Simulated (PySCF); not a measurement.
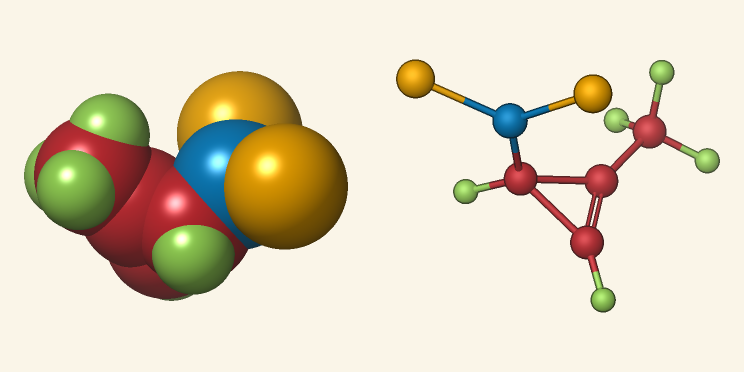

Both panels show the same species. Colours: carbon red, boron blue, chlorine orange, hydrogen green.

The geometry was computed by an optimisation with PBE0-D3(BJ)/def2-SVP. No frequency run is at hand to confirm it as a minimum.

Question: Which formula does it have?

Answer: C4H5BCl2, 12 atoms: 4 carbon, 5 hydrogen, 1 boron and 2 chlorine.

Question: Name some functional groups or characteristic bonds that it holds.

Answer: Among them: alkene.

Question: Does it have rings?

Answer: Independent rings (smallest set): 1 of 3 members.

The parts below concern this one geometry. Atoms keep their numbers from picture to picture.

Shape

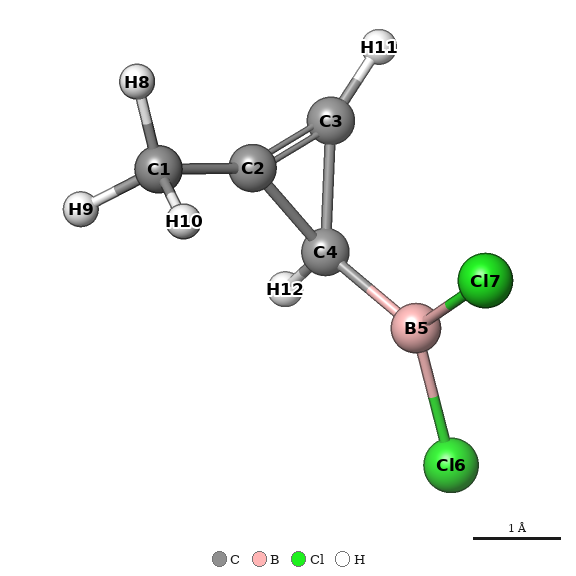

The atoms are numbered. No frequency run is at hand to confirm it as a minimum.

Give these bond angles: C1–C2–C3, C1–C2–C4, C2–C1–H8, C2–C1–H9, C2–C1–H10, C2–C3–C4, C2–C3–H11, C2–C4–B5, C3–C2–C4, C3–C4–B5, C4–C3–H11, Cl6–B5–Cl7.

| angle | degrees |
| --- | --- |
| C1–C2–C3 | 155.1 |
| C1–C2–C4 | 140.0 |
| C2–C1–H8 | 111.4 |
| C2–C1–H9 | 110.6 |
| C2–C1–H10 | 109.8 |
| C2–C3–C4 | 65.4 |
| C2–C3–H11 | 152.8 |
| C2–C4–B5 | 119.5 |
| C3–C2–C4 | 64.9 |
| C3–C4–B5 | 120.8 |
| C4–C3–H11 | 141.8 |
| Cl6–B5–Cl7 | 118.1 |

Dipole moment

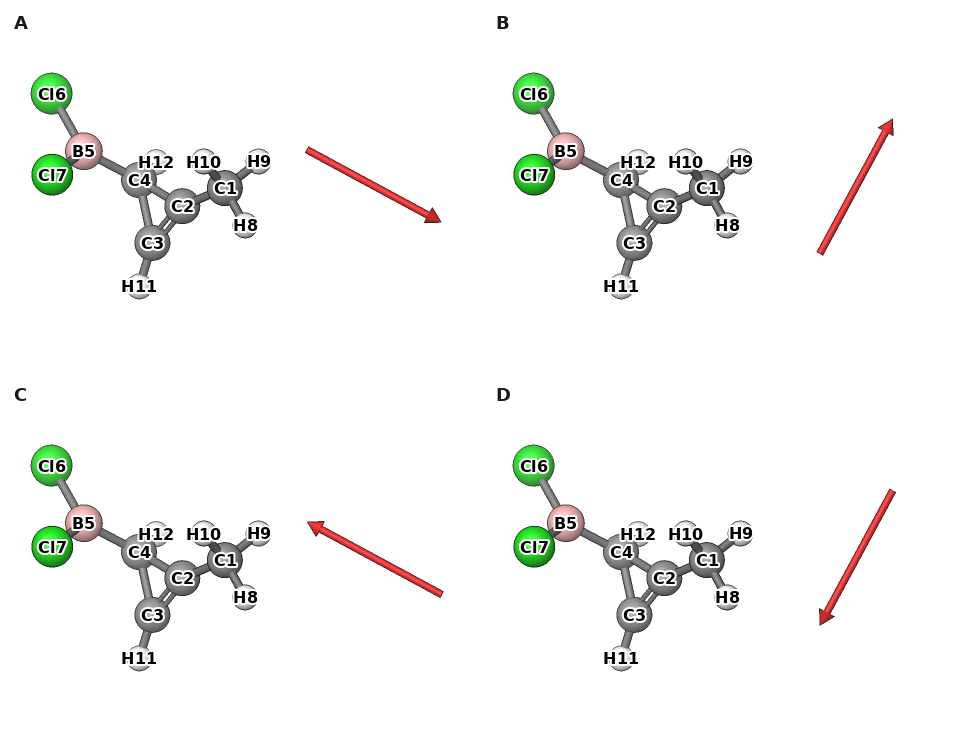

The same molecule four times, each with an arrow. No frequency run is at hand to confirm it as a minimum. Level of theory: B3LYP/6-31G*, gas phase (PySCF 2.14.0).

Question: Which arrow points along the dipole moment, from the negative to the positive end?

Answer: A. The dipole moment is 2.95 D; it points from the side of Cl6 to the side of H8 (the outermost atoms at the two ends).

Core levels

No frequency run is at hand to confirm it as a minimum. Method: delta-SCF UKS SCAN, def2-TZVP on the ionised atom, pcseg-1 elsewhere, spin-free X2C (PySCF 2.14.0).

Give the core-electron binding energies (to vacuum; p and d levels without spin–orbit splitting) of C1 1s, C2 1s, C3 1s, C4 1s, B5 1s, Cl6 1s, Cl6 2p.

```json
{"atom": "C1", "level": "1s", "binding energy (eV)": "292.0"}
{"atom": "C2", "level": "1s", "binding energy (eV)": "291.6"}
{"atom": "C3", "level": "1s", "binding energy (eV)": "291.2"}
{"atom": "C4", "level": "1s", "binding energy (eV)": "291.1"}
{"atom": "B5", "level": "1s", "binding energy (eV)": "197.9"}
{"atom": "Cl6", "level": "1s", "binding energy (eV)": "2832.8"}
{"atom": "Cl6", "level": "2p", "binding energy (eV)": "207.2"}
```

Spin–spin coupling

No frequency run is at hand to confirm it as a minimum. Level of theory: B3LYP/6-31G* indirect spin-spin coupling, non-relativistic, gas phase (PySCF 2.14.0). Isotopes: 11B, 13C, 1H.

Give the spin–spin coupling constants of these pairs, with the number of bonds between them: C4/B5, C3/B5, B5/H12.

| pair | bonds apart | J (Hz) |
| --- | --- | --- |
| C4, B5 | 1 | 109.1 |
| C3, B5 | 2 | 0.7 |
| B5, H12 | 2 | 11.3 |

Quadrupole coupling

No frequency run is at hand to confirm it as a minimum. Electric field gradients from the ground-state density, B3LYP/6-31G* (PySCF 2.14.0), non-relativistic apart from any core potentials.

Give the largest field-gradient component, the quadrupole coupling constant and the asymmetry for 11B at B5 (Q = 40.59 mb), 35Cl at Cl6 (Q = −81.7 mb), 35Cl at Cl7 (Q = −81.7 mb), 2H at H8 (Q = 2.86 mb), 2H at H9 (Q = 2.86 mb), 2H at H10 (Q = 2.86 mb), 2H at H11 (Q = 2.86 mb).

```json
{"atom": "B5", "V_zz (a.u.)": "0.316", "e²qQ/h (MHz)": "3.02", "η": "0.83"}
{"atom": "Cl6", "V_zz (a.u.)": "2.026", "e²qQ/h (MHz)": "−38.9", "η": "0.58"}
{"atom": "Cl7", "V_zz (a.u.)": "2.039", "e²qQ/h (MHz)": "−39.1", "η": "0.56"}
{"atom": "H8", "V_zz (a.u.)": "0.281", "e²qQ/h (MHz)": "0.189", "η": "0.02"}
{"atom": "H9", "V_zz (a.u.)": "0.277", "e²qQ/h (MHz)": "0.186", "η": "0.03"}
{"atom": "H10", "V_zz (a.u.)": "0.276", "e²qQ/h (MHz)": "0.185", "η": "0.03"}
{"atom": "H11", "V_zz (a.u.)": "0.302", "e²qQ/h (MHz)": "0.203", "η": "0.01"}
```

Run times: 3 timed runs behind this (inputs of 12 atoms) took 27 s to 2.4 min of wall time each, on one thread of Arm Neoverse N1. Of these: B3LYP/6-31G* indirect spin-spin coupling, 27 s; PBE0-D3(BJ)/def2-SVP geometry optimisation, 2.4 min. This isn't a like-for-like benchmark. The hosts were shared with other jobs.
